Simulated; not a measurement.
# SnGe (model cell, started as rocksalt type): from the cell to its phonons

Aim: the vibrations of SnGe (model cell, started as rocksalt type), their spectra, and whether the structure is stable.

Method: DFT PBEsol, scalar-relativistic, plane waves, PAW; PAW set soft_1.

The structure was built from a prototype and need not be the compound's stable phase.

## (1) Set-up

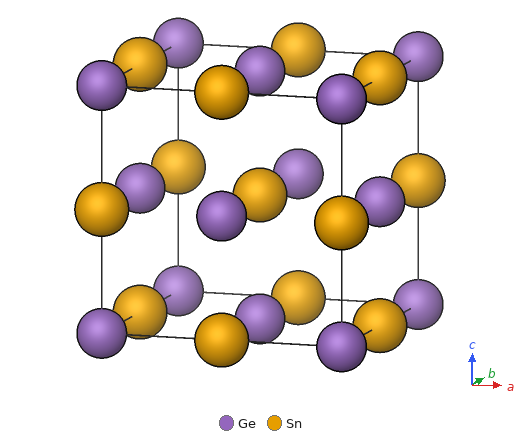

Start, viewed slightly off an axis; germanium purple, tin orange. This picture shows the conventional cell, with its axes. Some periodic images of atoms are drawn too.

## (2) Rough relaxation

The start is far from rest, so a relaxation with loose tolerances brings it close first.

Contents of input.yaml:

```yaml
crystal:
  lattice:
    - [0.0, 2.73, 2.73]
    - [2.73, 0.0, 2.73]
    - [2.73, 2.73, 0.0]
  atoms:
    - { symbol: Ge, position: [0.0, 0.0, 0.0] }
    - { symbol: Sn, position: [0.5, 0.5, 0.5] }
kpoints:
  mp_grid: { grid: [6, 6, 6] }
hamiltonian:
  xc: pbesol
  pseudopotentials: { kind: paw, paw: { folder: soft_1 }, xc_functional: pbe }
scf:
  occupations: { method: gaussian, width: 0.1 }
output:
  forces: true
  stress: true
  eigenvalues: true
relax:
  adjacent_minimum: "off"
  f_tol: 0.05
  max_steps: 80
  cell: { stress_tol: 0.5 }
```

On the command line:

```sh
> dft run input.yaml --threads 4 --pin off --max-ram 10240MiB --backend cpu --events-out ev --progress --plain --runs-dir out
```

Numbers of over 12 decimals in the logs are rounded to 6 here.

The log of the run:

```text
The last accepted step is kept in <dir> (removed where the run ends without a failure and the disk answers)
Engine: dft, aarch64-unknown-linux-gnu
Pseudopotentials: kind: paw
Pseudopotential: Ge, paw, valence charge 14, recommended cutoff 420 eV (normal), soft_1/Ge.paw
Pseudopotential: Sn, paw, valence charge 14, recommended cutoff 420 eV (normal), soft_1/Sn.paw
Functional definition: PBEsol
[...]
--- Relaxed structure (2 steps of the walk, 2 accepted, 1 SCFs on fresh bases) ---
  F+E_penalty+E_count = -10203.07311844 eV   max|allowed force component| = 2.025e-29 eV/Å   (the final SCF, on the basis selected at the relaxed cell)
  cell:  # Å, volume = 46.9390 Å³
    - [0, 2.863088, 2.863088]
    - [2.863088, 0, 2.863088]
    - [2.863088, 2.863088, 0]
  atoms:
    - { symbol: Ge, position: [0, 0, 0] }
    - { symbol: Sn, position: [0.5, 0.5, 0.5] }
[key lines of the parts left out:]
SCF converged after 4 iterations
Free energy (F): -10203.073118 eV
Fermi energy:    10.399541 eV
P = ⅓ Tr σ = -0.2466 GPa (-2.466 kbar)
```

Elapsed: 1 s, on 4 threads of Arm Neoverse V2, shared host; peak memory 0.32 GiB.

Relaxation path:

| step | energy less that of the first step (eV) | largest force component (eV/Å) | pressure (GPa) | volume (Å³) |
| --- | --- | --- | --- | --- |
| 1 | 0.0000 | 0.0000 | 12.07 | 40.69 |
| 2 | -0.1988 | 0.0000 | -0.26 | 46.94 |
| 3* | -0.1997 | 0.0000 | -0.25 | 46.94 |

Relaxation steps marked * repeat the geometry before them on a plane-wave basis chosen anew for their cell, so energy and pressure can jump there.

Forces are held to the 48 operations that the run works with; a distortion that breaks them can't arise in this run.

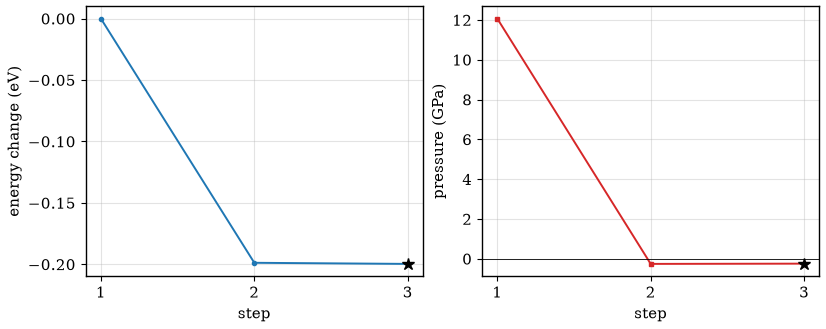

Energy and pressure along the relaxation. Stars mark steps on a basis chosen anew.

| conventional cell, symmetrised | before | after | change |
| --- | --- | --- | --- |
| a (Å) | 5.460 | 5.726 | +4.9 % |
| b (Å) | 5.460 | 5.726 | +4.9 % |
| c (Å) | 5.460 | 5.726 | +4.9 % |
| volume (Å³/atom) | 20.35 | 23.47 | +15.3 % |

The relaxed structure:

```
Ge Sn
1.0
     0.00000    2.86309    2.86309
     2.86309    0.00000    2.86309
     2.86309    2.86309    0.00000
Ge Sn
1 1
Direct
  0.00000 0.00000 0.00000
  0.50000 0.50000 0.50000
```

This step gave:

```yaml
pressure: -0.2466 GPa
volume_per_atom: 23.47 Å³
gap_on_the_k_mesh: 0 eV
```

In this step the volume went from 20.35 to 23.47 Å³/atom.

## (3) Bringing the structure to rest

The cell and atoms are relaxed, since residual forces and stress would shift the frequencies.

input.yaml, the sections that differ from step 2:

```yaml
crystal:
  lattice:
    - [0.0, 2.8630875, 2.8630875]
    - [2.8630875, 0.0, 2.8630875]
    - [2.8630875, 2.8630875, 0.0]
  atoms:
    - { symbol: Ge, position: [0.0, 0.0, 0.0] }
    - { symbol: Sn, position: [0.5, 0.5, 0.5] }
kpoints:
  mp_grid: { grid: [12, 12, 12] }
relax:
  adjacent_minimum: "off"
  f_tol: 0.005
  max_steps: 80
  cell: { stress_tol: 0.05 }
# hamiltonian, scf, output: as in step 2
```

The log of the run:

```text
[...]
Crystal: 2 atoms, lattice volume = 46.939 Å³
Basis set: ecut = 420 eV, 941 PW (Γ), exchange–correlation on 60×60×60 points (8 copies of the dense FFT grid, shifted against one another)
Bands: 18, of which v1, the nominal top of the filled ones, is band 14 counted from 1 (13 counted from 0)
Symmetry: 48 space group operations
[...]
k-points: 72 of 1728
[...]
k-point 71: bands = [... 10 lower, 2.5491, 3.6470, 6.2338, 6.2338, 12.8971, 13.2802, 17.1050, 17.1050]
--- Relaxed structure (3 steps of the walk, 3 accepted, 1 SCFs on fresh bases) ---
[...]
cell:  # Å, volume = 46.4149 Å³
    - [0, 2.852391, 2.852391]
    - [2.852391, 0, 2.852391]
    - [2.852391, 2.852391, 0]
  atoms:
    - { symbol: Ge, position: [0, 0, 0] }
    - { symbol: Sn, position: [0.500000, 0.500000, 0.500000] }
[key lines of the parts left out:]
SCF converged after 6 iterations
Free energy (F): -10203.106317 eV
Fermi energy:    10.456686 eV
P = ⅓ Tr σ = -0.0117 GPa (-0.117 kbar)
```

It took 3.2 s on 4 threads; peak memory 0.4 GiB.

The steps of the relaxation:

| step | energy less that of the first step (eV) | largest force component (eV/Å) | pressure (GPa) | volume (Å³) |
| --- | --- | --- | --- | --- |
| 1 | 0.0000 | 0.0000 | -0.73 | 46.94 |
| 2 | -0.0007 | 0.0000 | 0.53 | 46.04 |
| 3 | -0.0013 | 0.0000 | -0.01 | 46.41 |
| 4* | -0.0012 | 0.0000 | -0.01 | 46.41 |

Relaxation steps marked * repeat the geometry before them on a plane-wave basis chosen anew for their cell, so energy and pressure can jump there.

The run keeps the 48 symmetry operations that it works with, so distortions that break them were not tested.

| conventional cell, symmetrised | before | after | change |
| --- | --- | --- | --- |
| a (Å) | 5.726 | 5.705 | -0.4 % |
| b (Å) | 5.726 | 5.705 | -0.4 % |
| c (Å) | 5.726 | 5.705 | -0.4 % |
| volume (Å³/atom) | 23.47 | 23.21 | -1.1 % |

The relaxed structure:

```xyz
2
Lattice="0.0000 2.8524 2.8524 2.8524 0.0000 2.8524 2.8524 2.8524 0.0000" Properties=species:S:1:pos:R:3 pbc="T T T"
Ge    0.0000    0.0000    0.0000
Sn    2.8524    2.8524    2.8524
```

Numbers from this step:

| Property | Result |
| --- | --- |
| pressure | -0.01167 GPa |
| volume per atom | 23.21 Å³ |

In this step the volume went from 23.47 to 23.21 Å³/atom.

## (4) Tight relaxation

Phonons need a cell at rest on their own settings, so the relaxation is repeated with tight tolerances on forces and stress on the k mesh and occupations of the first response run.

input.yaml, the sections that differ from step 3:

```yaml
crystal:
  lattice:
    - [0.0, 2.8523912626, 2.8523912626]
    - [2.8523912626, 0.0, 2.8523912626]
    - [2.8523912626, 2.8523912626, 0.0]
  atoms:
    - { symbol: Ge, position: [0.0, 0.0, 0.0] }
    - { symbol: Sn, position: [0.5, 0.5, 0.5] }
scf:
  occupations: { method: methfessel_paxton, width: 0.2 }
relax:
  adjacent_minimum: "off"
  f_tol: 0.001
  max_steps: 60
  cell: { stress_tol: 0.01 }
# kpoints, hamiltonian, output: as in step 3
```

The log of the run:

```text
[...]
Crystal: 2 atoms, lattice volume = 46.415 Å³
Basis set: ecut = 420 eV, 893 PW (Γ), exchange–correlation on 54×54×54 points (8 copies of the dense FFT grid, shifted against one another)
Bands: 18, of which v1, the nominal top of the filled ones, is band 14 counted from 1 (13 counted from 0)
Symmetry: 48 space group operations
[...]
k-points: 72 of 1728
[...]
k-point 71: bands = [... 10 lower, 2.5536, 3.6511, 6.2371, 6.2371, 12.9033, 13.2862, 17.1104, 17.1104]
--- Relaxed structure (2 steps of the walk, 2 accepted, 1 SCFs on fresh bases) ---
[...]
cell:  # Å, volume = 46.3995 Å³
    - [0, 2.852075, 2.852075]
    - [2.852075, 0, 2.852075]
    - [2.852075, 2.852075, 0]
  atoms:
    - { symbol: Ge, position: [0, 0, 0] }
    - { symbol: Sn, position: [0.5, 0.5, 0.5] }
[key lines of the parts left out:]
SCF converged after 7 iterations
Free energy (F): -10203.103229 eV
Fermi energy:    10.458772 eV
P = ⅓ Tr σ = 0.0090 GPa (0.090 kbar)
```

The job ended after 2.5 s (4 threads; peak memory 0.39 GiB).

Little changed from the start: no atom moved by 0.005 Å and no cell edge by 0.1 %.

Numbers from this step:

```
pressure        : 0.009032 GPa
volume per atom : 23.20 Å³
```

The forces vanish by symmetry and the pressure is 0.009 GPa, within the tolerances set. The cell now holds 23.20 Å³/atom.

## (5) Modes at Γ

The zone centre comes first: it holds the modes that light can see, as far as symmetry allows. No field response is asked, since the mesh shows no gap.

input.yaml, the sections that differ from step 4:

```yaml
crystal:
  lattice:
    - [0.0, 2.8520754066, 2.8520754066]
    - [2.8520754066, 0.0, 2.8520754066]
    - [2.8520754066, 2.8520754066, 0.0]
  atoms:
    - { symbol: Ge, position: [0.0, 0.0, 0.0] }
    - { symbol: Sn, position: [0.5, 0.5, 0.5] }
output:
  eigenvalues: true
phonons:
  method: dfpt
# kpoints, hamiltonian, scf: as in step 4
# relax: removed
```

The log of the run:

```text
[...]
Crystal: 2 atoms, lattice volume = 46.399 Å³
Basis set: ecut = 420 eV, 893 PW (Γ), exchange–correlation on 54×54×54 points (8 copies of the dense FFT grid, shifted against one another)
Bands: 18, of which v1, the nominal top of the filled ones, is band 14 counted from 1 (13 counted from 0)
Symmetry: 48 space group operations
k-points: 163 of 1728 (irreducible under 8 space group operations, time reversal used)
[...]
SCF iter   1: F=—  HF=-10203.123753 eV  |F-HF|=—  |Δ(HF+E_count)|=         —  Δρ=1.70e-2  dr2=1.23e-1  ethr=3.10e-3  ⟨swp⟩=5.6  Hψ=14307  notcnv=0
[...]
SCF iter  11: F=-10203.103229 eV  HF=-10203.103229 eV  |F-HF|=0.00e0  |Δ(HF+E_count)|=    0.00e0  S|Δr|=    0.00e0  Δρ=1.41e-8  dr2=5.63e-14  ethr=1.00e-12  ⟨swp⟩=5.8  Hψ=11434  notcnv=0
SCF 1 converged in 11 iterations: F = -10203.103229 eV  dr2 = 5.63e-14
[...]
DFPT response loops at Γ: preconditioner auto → Kerker (q_TF=auto, 2.508 Å⁻¹) (partly filled bands, converged f_vac=0.000); β = 1.00, the filter's whole step (`scf.mixing.beta` (0.50) is not read by the response loops under this deck's `scf.mixing.preconditioner`; to damp them name `kerker` or `kerker_dos`, under which they read `scf.mixing.beta`, and type it under 1.00, their step now; both keys bind the ground state too); Broyden in place of MSR1
SCF converged after 11 iterations
[...]
Free energy (F): -10203.103229 eV
[...]
Internal energy: -10203.101960 eV  (E = F + TS)
E sigma→0 (E₀):  -10203.102912 eV
Entropy (-TS):   -0.001270 eV (-0.635 meV/atom)
Fermi energy:    10.458772 eV
[...]
--- Band table (eV; the first three rows and the last of 163) ---
  k-point 0: bands = [... 10 lower, -1.5639, 9.9528, 10.6243, 10.6243, 10.6243, 16.6574, 16.6574, 16.6574]
  k-point 1: bands = [... 10 lower, -1.4697, 8.8264, 10.6277, 10.6277, 11.5020, 16.0968, 16.0968, 16.1704]
  k-point 2: bands = [... 10 lower, -1.1876, 7.3275, 10.6528, 10.6528, 12.2191, 15.0823, 15.0823, 15.4995]
  k-point 162: bands = [... 10 lower, 2.5536, 3.6511, 6.2371, 6.2371, 12.9033, 13.2862, 17.1104, 17.1104]
--- Phonons (Γ-DFPT): 2 representative perturbations + reference, on 163 of 1728 k-points (Σ response iterations 6) ---
  k mesh reduced under 8 symmetry operations, with k and −k counted as one. Each operation leaves every solved perturbation unchanged. A smaller set is not used because it would not reduce the number of displacements times k-points to solve
  ASR residual: 1.521e-5 → 0.000e0 eV/Å²; symmetrization residual: 7.933e-6 eV/Å²
  ASR residual per site (eV/Å²): 1.52e-5 4.58e-6
  Γ frequencies (cm⁻¹): 0.00 0.00 0.00 137.25 137.25 137.25
  non-analytic LO–TO correction: not included (Born effective charges unavailable; polar crystals: no LO–TO splitting at Γ)
```

Run time: 9.2 s. Hardware: 4 threads; peak memory 0.68 GiB.

This step gave:

| Item | Value |
| --- | --- |
| sum-rule residual before enforcement | 1.52e-5 eV/Å² |
| point group | m-3m |
| highest optical mode at the zone centre (no LO-TO term) | 137.2 cm⁻¹ |
| lowest optical zone-centre mode | 137.2 cm⁻¹ |

Patterns of degenerate modes are one choice out of their space. Modes at Γ, with each element's share of the kinetic energy:

| mode | frequency (cm⁻¹) | symmetry | Ge % | Sn % |
| --- | --- | --- | --- | --- |
| 1 | 0.0 | acoustic | 38 | 62 |
| 2 | 0.0 | acoustic | 38 | 62 |
| 3 | 0.0 | acoustic | 38 | 62 |
| 4 | 137.2 | T1u | 62 | 38 |
| 5 | 137.2 | T1u | 62 | 38 |
| 6 | 137.2 | T1u | 62 | 38 |

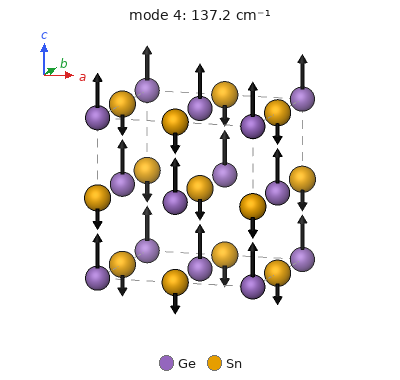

Displacement patterns of mode 4 at Γ; arrows are exaggerated. Some periodic images of atoms are drawn too.

Before it was imposed, the acoustic sum rule was missed by 1.5e-5 eV/Å². Small misses are needed for a sound result but don't prove that mesh and cutoff are converged. The lowest optical mode is real, 137 cm⁻¹.

(Continued in part 2 of 2.)

[Logs are printed without paths, hosts, clocks, repeated set-up lines and the standing remarks that a program may print on its own settings, such as how far it seeks lower states.]

[Hosts, paths, dates, database ids (printed as entryN), source tags and the programs' standing remarks are cut or masked in the printed files.]
